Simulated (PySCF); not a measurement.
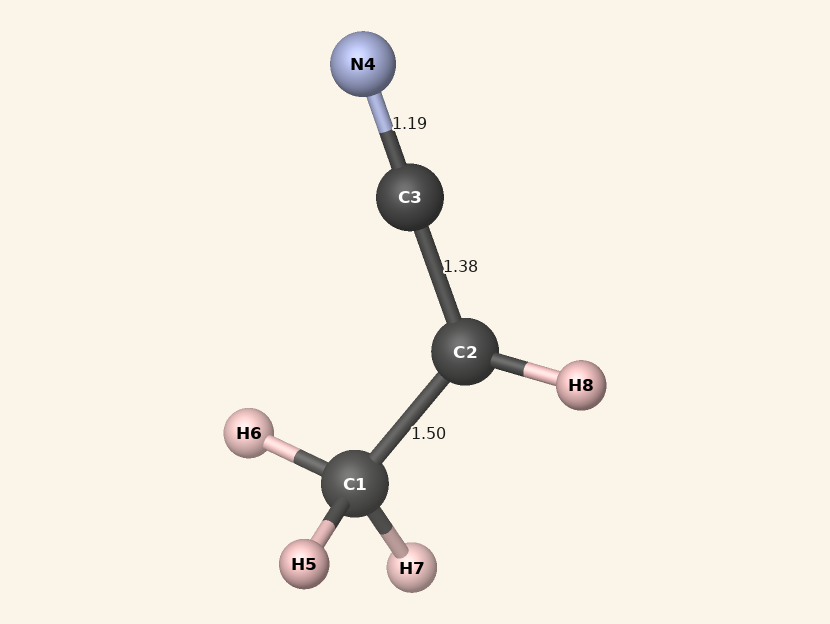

Bond lengths are marked in Å; every bond is drawn as one stick. State: charge −1, singlet. The computed structure is the end point of a PBE0-D3(BJ)/def2-SVP optimisation. No frequency run is at hand to confirm it as a minimum.

### Assign a bond order to each marked bond.

C1–C2 single; C2–C3 single; C3–N4 triple. This is one Lewis structure.

### Write the SMILES.

C[CH-]C#N

Run time: the PBE0-D3(BJ)/def2-SVP geometry optimisation behind this (8 atoms in its input) took 6.6 s of wall time on one thread (processor not recorded).
